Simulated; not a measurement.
# KLi (Lithium Potassium) at 6 levels

Aim: a comparison of 6 runs (UHF/STO-3G, B3LYP/STO-3G, PBE0/STO-3G, wB97M-V/STO-3G, UMP2/STO-3G, CCSDT(Q)/STO-3G) of KLi (Lithium Potassium). 

Program for the calculation: unnamed code.

30 further runs of the same task are left out: 30 set aside as unsound or not needed.

### Step 1. The structure to begin with

The species is KLi (2 atoms), meant as a singlet with charge 0. SMILES: `[Li][K]`. The K2–Li1 distance was set to 4.905 Å, away from the relaxed value.

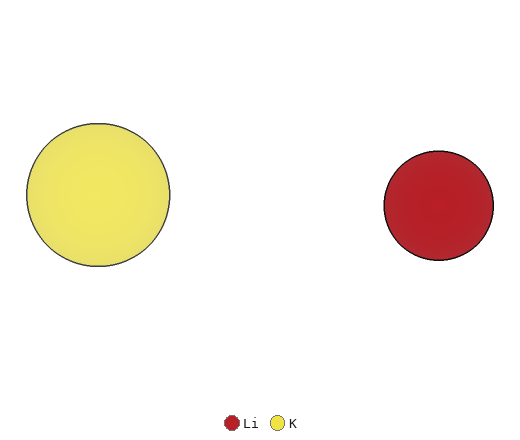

The structure, seen from a chosen angle (lithium red, potassium yellow).

### Step 2. The energy at UHF/STO-3G (run 1)

The input, job.yaml:

```yaml
crystal:
  periodic: [false, false, false]
  atoms:
    - symbol: Li
      position_ang: [0.000000, 0.000000, -1.635000]
    - symbol: K
      position_ang: [0.000000, 0.000000, 3.270000]
basis:
  gaussian:
    orbitals: STO-3G
hamiltonian:
  xc: hf
magnetization:
  spin_polarized: true
accuracy: high
```

On the command line:

```bash
dft run job.yaml --threads 1 --pin off --max-ram 2610MiB --events-out events.jsonl --progress --plain --runs-dir runs
```

Log:

```text
Warning: RAYON_NUM_THREADS=1 ignored (pool sized by the plan → 1); use --threads N
Functional definition: HF
  name "HF"
  exchange = exact_x
  correlation = 0
343 factors; integrals over basis functions are off by at most 7.7e-9 eV
mean field evaluation 1: about -16336.1166 eV, gradient 4.4e0 eV
mean field evaluation 2: about -16336.1197 eV, gradient 4.4e0 eV
mean field evaluation 4: about -16336.9106 eV, gradient 4.6e-1 eV
mean field evaluation 8: about -16336.9156 eV, gradient 5.3e-2 eV
mean field evaluation 16: about -16336.9157 eV, gradient 6.7e-9 eV
mean field evaluation 32: about -16337.7100 eV, gradient 3.2e-8 eV
mean field evaluation 64: about -16332.1791 eV, gradient 5.2e0 eV
mean field evaluation 96: about -16337.6754 eV, gradient 4.9e-1 eV
mean field -16337.70999141 eV, -600.3997680867 hartree, gradient 3.2e-8 eV, S^2 0.909006; 3 other end points of the search recorded, 0 dependent functions left out
reference -16337.70999141 eV, -600.3997680867 hartree; 11, 11 occupied and 7, 7 virtual orbitals, 343 factors
Total energy: -16337.70999141 eV, -600.3997680867 hartree
```

It took 0.22 s on 1 thread of Arm Neoverse V1, shared host.

### Step 3. The energy at B3LYP/STO-3G (run 2)

The input, in.yaml:

```yaml
crystal:
  periodic: [false, false, false]
  atoms:
    - {symbol: Li, position_ang: [0.000000, 0.000000, -1.635000]}
    - {symbol: K, position_ang: [0.000000, 0.000000, 3.270000]}
basis:
  gaussian:
    orbitals: STO-3G
accuracy: high
hamiltonian:
  xc: {name: B3LYP}
```

On the command line:

```bash
dft run in.yaml --threads 1 --pin off --max-ram 2610MiB --events-out events.jsonl --progress --plain --runs-dir runs
```

Log:

```text
Warning: RAYON_NUM_THREADS=1 ignored (pool sized by the plan → 1); use --threads N
Functional definition: B3LYP
  name "B3LYP"
  parameter a0 = 0.2
  parameter ax = 0.72
  parameter ac = 0.81
  exchange = (1 - a0 - ax)*slater_x + ax*b88_x + a0*exact_x
  correlation = (1 - ac)*vwn_rpa_c + ac*lyp_c
343 factors; integrals over basis functions are off by at most 7.7e-9 eV
mean field evaluation 1: about -16356.3678 eV, gradient 7.4e0 eV
mean field evaluation 2: about -16350.9984 eV, gradient 1.5e1 eV
mean field evaluation 4: about -16358.1174 eV, gradient 1.5e0 eV
mean field evaluation 8: about -16358.1476 eV, gradient 1.2e-1 eV
mean field evaluation 16: about -16358.1444 eV, gradient 1.3e-6 eV
mean field -16358.14443931 eV, -601.1507201962 hartree, gradient 7.1e-8 eV, S^2 0.000000; 0 other end points of the search recorded, 0 dependent functions left out
reference -16358.14446969 eV, -601.1507213127 hartree; 11, 11 occupied and 7, 7 virtual orbitals, 343 factors
Total energy: -16358.14446969 eV, -601.1507213127 hartree
```

Wall time 1.2 s (1 thread of Arm Neoverse V1, shared host); peak memory 0.1 GiB.

Run 3 isn't shown in full; the table further down has it.

### Step 4. A single-point energy at wB97M-V/STO-3G (run 4)

in.yaml: that of step 3 with these lines changed.

```diff
@@ -8,4 +8,8 @@
     orbitals: STO-3G
+total_charge: 0
+magnetization:
+  spin_polarized: false
+  initial_magnetization: 0
+hamiltonian:
+  xc: {name: wB97M-V}
 accuracy: high
-hamiltonian:
-  xc: {name: B3LYP}
```

On the command line:

```bash
dft run in.yaml --threads 1 --pin off --max-ram 2610MiB --events-out events.jsonl --progress --plain --runs-dir runs
```

Log:

```text
Warning: RAYON_NUM_THREADS=1 ignored (pool sized by the plan → 1); use --threads N
Functional definition: wB97M-V
  name "wB97M-V"
  parameter omega = 0.3/bohr
  parameter cx = 0.15
  parameter cx01 = 1.007
  parameter cx10 = 0.259
  parameter css00 = 0.443
  parameter css04 = -1.437
  parameter css10 = -4.535
  parameter css20 = -3.390
  parameter css43 = 4.278
  parameter cos00 = 1.000
  parameter cos10 = 1.358
  parameter cos20 = 2.924
  parameter cos21 = -8.812
  parameter cos60 = -1.390
  parameter cos61 = 9.142
  parameter b = 6.0
  parameter c = 0.01
  gx(w, u) = 1 - cx + cx01*u + cx10*w
  gss(w, u) = css00 + css04*u^4 + css10*w + css20*w^2 + css43*w^4*u^3
  gos(w, u) = cos00 + cos10*w + (cos20 + cos21*u)*w^2 + (cos60 + cos61*u)*w^6
  exchange = spin_sum(e_x_unif_sr(omega)*gx(b97_w, b97_u_x)) + cx*exact_x_sr(omega) + exact_x_lr(omega)
  correlation = spin_sum(e_c_pw_mod_same_spin*gss(b97_w, b97_u_same))
      + integral(e_c_pw_mod_opposite_spin*gos(b97_w_opposite, b97_u_opposite)) + vv10(b, c)
343 factors; integrals over basis functions are off by at most 7.7e-9 eV
160 factors; integrals over basis functions are off by at most 1.9e-9 eV
mean field evaluation 1: about -16357.9103 eV, gradient 7.1e0 eV
mean field evaluation 2: about -16358.6688 eV, gradient 6.0e0 eV
mean field evaluation 4: about -16358.9414 eV, gradient 5.9e-1 eV
mean field evaluation 8: about -16358.9415 eV, gradient 2.5e-2 eV
mean field evaluation 16: about -16358.9415 eV, gradient 7.1e-8 eV
mean field -16358.94149082 eV, -601.1800112988 hartree, gradient 6.8e-8 eV, S^2 0.000000; 0 other end points of the search recorded, 0 dependent functions left out
reference -16358.94149431 eV, -601.1800114271 hartree; 11, 11 occupied and 7, 7 virtual orbitals, 343 factors
Total energy: -16358.94149431 eV, -601.1800114271 hartree
```

It took 21 s on 1 thread of Arm Neoverse V1, shared host; peak memory 0.39 GiB.

Run 5 isn't shown in full; the table further down has it.

### Step 5. The energy at CCSDT(Q)/STO-3G (run 6)

The input, run.yaml:

```yaml
crystal:
  periodic: [false, false, false]
  atoms:
    - {symbol: Li, position_ang: [0.000000, 0.000000, -1.635000]}
    - {symbol: K, position_ang: [0.000000, 0.000000, 3.270000]}
basis:
  gaussian: {orbitals: STO-3G}
scf: {omitted_lower_state_checks: [cluster_reference, increment]}
correlation: {method: ccsdt_q, frozen_orbitals: {K: 5, Li: 0}}
accuracy: high
```

On the command line:

```bash
dft run run.yaml --threads 1 --pin off --max-ram 2610MiB --events-out events.jsonl --progress --plain --runs-dir runs
```

Log:

```text
Warning: RAYON_NUM_THREADS=1 ignored (pool sized by the plan → 1); use --threads N
[... 4 set-up lines as earlier in the session ...]
these checks for a lower state are left out or cut short: cluster_reference, increment
343 factors; integrals over basis functions are off by at most 7.7e-9 eV
mean field evaluation 1: about -16336.1230 eV, gradient 6.2e0 eV
mean field evaluation 2: about -16336.1240 eV, gradient 6.2e0 eV
mean field evaluation 4: about -16336.9133 eV, gradient 6.6e-1 eV
mean field evaluation 8: about -16336.9157 eV, gradient 9.7e-5 eV
mean field evaluation 16: about -16336.9157 eV, gradient 4.2e-8 eV
mean field -16336.91569167 eV, -600.3705781098 hartree, gradient 4.2e-8 eV, S^2 0.000000; 0 other end points of the search recorded, 0 dependent functions left out; unrestricted orbitals would lower it
5 core orbitals not correlated: weight in the atoms' cores, before any rotation towards them, 1.000 or more for the frozen orbitals, at most 0.000 for the correlated occupied ones
reference -16336.91569167 eV, -600.3705781098 hartree; 6, 6 occupied and 7, 7 virtual orbitals, 343 factors
second order -0.98304134 eV of doubles, -0.00000000 eV of singles
cycle   1  -1.15226736 eV  change   -2.3e-1 eV  update   1.1e-1
cycle   2  -1.36179731 eV  change   -2.1e-1 eV  update   6.2e-2
cycle   3  -1.41987563 eV  change   -5.8e-2 eV  update   3.4e-2
cycle   4  -1.41551454 eV  change    4.4e-3 eV  update   1.7e-2
cycle   5  -1.43426825 eV  change   -1.9e-2 eV  update   1.1e-2
cycle   6  -1.43512341 eV  change   -8.6e-4 eV  update   4.4e-3
cycle   7  -1.43141991 eV  change    3.7e-3 eV  update   1.7e-3
cycle   8  -1.43380207 eV  change   -2.4e-3 eV  update   1.5e-3
cycle   9  -1.43448473 eV  change   -6.8e-4 eV  update   4.9e-4
cycle  10  -1.43409456 eV  change    3.9e-4 eV  update   1.5e-4
cycle  11  -1.43414791 eV  change   -5.3e-5 eV  update   5.3e-5
cycle  12  -1.43415458 eV  change   -6.7e-6 eV  update   2.1e-5
cycle  13  -1.43415949 eV  change   -4.9e-6 eV  update   9.3e-6
cycle  14  -1.43415774 eV  change    1.7e-6 eV  update   1.7e-6
cycle  15  -1.43415657 eV  change    1.2e-6 eV  update   7.2e-7
cycle  16  -1.43415620 eV  change    3.7e-7 eV  update   2.0e-7
cycle  17  -1.43415653 eV  change   -3.2e-7 eV  update   1.5e-7
cycle  18  -1.43415645 eV  change    7.8e-8 eV  update   5.1e-8
cycle  19  -1.43415532 eV  change    1.1e-6 eV  update   7.1e-7
cycle  20  -1.43415508 eV  change    2.4e-7 eV  update   4.8e-7
cycle  21  -1.43415468 eV  change    4.0e-7 eV  update   3.1e-7
cycle  22  -1.43415431 eV  change    3.7e-7 eV  update   1.6e-7
cycle  23  -1.43415426 eV  change    5.2e-8 eV  update   3.4e-8
cycle  24  -1.43415429 eV  change   -3.2e-8 eV  update   1.8e-8
cycle  25  -1.43415429 eV  change    3.3e-9 eV  update   6.5e-9
cycle  26  -1.43415428 eV  change    7.6e-9 eV  update   3.6e-9
cycle  27  -1.43415428 eV  change   2.2e-10 eV  update  5.8e-10
perturbative correction -0.00465947 eV, -0.0001712323 hartree
WARN: these amplitudes may be one of several solutions (largest doubles amplitude 0.40, level shift 0.54 eV)
Total energy: -16338.35450542 eV, -600.4234535396 hartree
Checks for a lower state left out: cluster_reference, increment
```

It took 0.72 s on 1 thread of Arm Neoverse V1, shared host.

### Step 6. All runs side by side

```csv
run,level,frozen core orbitals,energy (Eh),wall time
1,UHF/STO-3G,–,-600.399768,0.22 s
2,B3LYP/STO-3G,–,-601.150721,1.2 s
3,PBE0/STO-3G,–,-600.962233,1.2 s
4,wB97M-V/STO-3G,–,-601.180011,21 s
5,UMP2/STO-3G,5,-600.414352,0.24 s
6,CCSDT(Q)/STO-3G,5,-600.423454,0.72 s
```

### Step 7. Outcome

```
                                          quantity          value
                               run 6: total energy  -600.42345 Eh
run 6: correlation energy (5 core orbitals frozen)      -52.9 mEh
                              run 6: T1 diagnostic          0.044
```

**Reading.** Below the UHF energy at the same shape and in the same basis (STO-3G): UMP2 -14.6 mEh; CCSDT(Q) -23.7 mEh. Some of these start from another determinant than that one, so these aren't their correlation energies. Totals of different functionals can't be ranked against each other. In run 6 the log says that unrestricted orbitals would lower the reference, so the values rest on an unstable closed-shell determinant (other closed-shell runs at this shape may share the fault). In runs 1, 2, 3, 4, 5, 6 the basis is minimal, so the values are rough. Spin contamination of the reference: run 1 ⟨S²⟩ = 0.91, run 5 ⟨S²⟩ = 0.91. Where it is this large, the reference is a mixture of spin states, and values that rest on it are in doubt. All runs together took 25 s, the longest 21 s.
